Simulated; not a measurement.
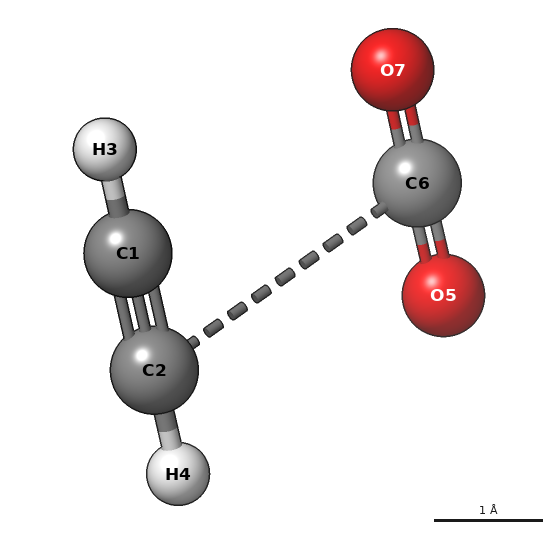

Two molecules or ions; the broken line marks their closest contact (measured against van der Waals radii). The computed structure is the end point of a PBE0-D4/def2-TZVP optimisation. Program: an electronic-structure code.

> Which two species are they?

C2H2 and CO2 (`C#C.O=C=O`).

> How long is the contact?

C2···C6 is 3.31 Å.

Give the counterpoise-corrected interaction energy (kcal/mol, monomers kept as in the pair) with CCSD(T)/CBS (MP2 limit from def2-TZVPPD and def2-QZVPPD plus CCSD(T) − MP2); RHF/STO-3G; ωB97X-V/def2-TZVPPD.

```tsv
level	interaction energy (kcal/mol)
CCSD(T)/CBS (MP2 limit from def2-TZVPPD and def2-QZVPPD plus CCSD(T) − MP2)	−2.1
RHF/STO-3G	−0.1
ωB97X-V/def2-TZVPPD	−2.1
```

Run times: 6 of the runs behind this (inputs of 3 to 7 atoms) took 0.1 to 3.2 s of wall time each (median 1.2 s), on 4 threads of Intel Xeon 6975P-C. The hosts were shared, so the times are rough. The program was a development build.
